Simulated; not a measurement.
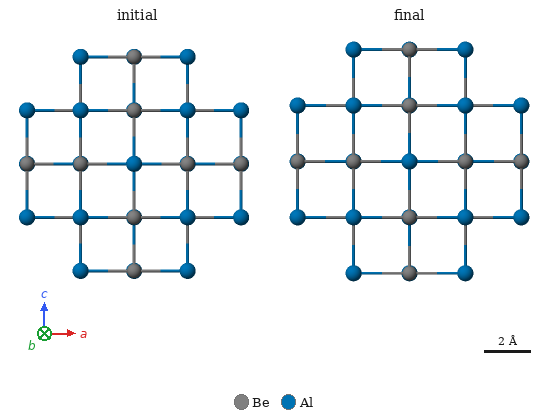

The structure of crystalline BeAl (a generated structure, set up in Fm-3m) (coarse preliminary run) before (left) and after (right) a relaxation, at one scale.

The picture is a ball-and-stick view of the conventional cell (4 times the calculation's cell), seen along the b axis. Lengths and directions refer to the drawn axes.

Method: DFT PBE, scalar-relativistic, plane waves, PAW. Settings: plane-wave cutoff 420 eV; k-point mesh 6 × 6 × 6; occupations gaussian; smearing width 0.1 eV; no spin polarisation; cell and atoms relaxed; force threshold 0.04 eV/Å; at most 70 steps.

### Summarise the run.

The energy falls by 61.6 meV per atom in 3 accepted moves (4 points after the start). All forces vanish by symmetry, so only the cell relaxes. Pressure: 11.92 GPa at the start and 0.09 GPa at the end. The SCF was repeated once at an unchanged geometry on a basis and grid sized afresh for the cell, which shifted the energy by 1.1 meV per atom at most. No atom moves by more than 0.005 Å relative to the cell. The drawn cell changes as follows: a = b = c 4.692 → 4.903 Å (+4.5 %); the volume changes by +14.1 %. Among the contacts that change: Al–Be 2.346 → 2.451 Å. The space group stays Fm-3m (No. 225). The run took 2.2 s on 1 thread of Arm Neoverse V1 (shared host), peak memory 0.26 GiB.
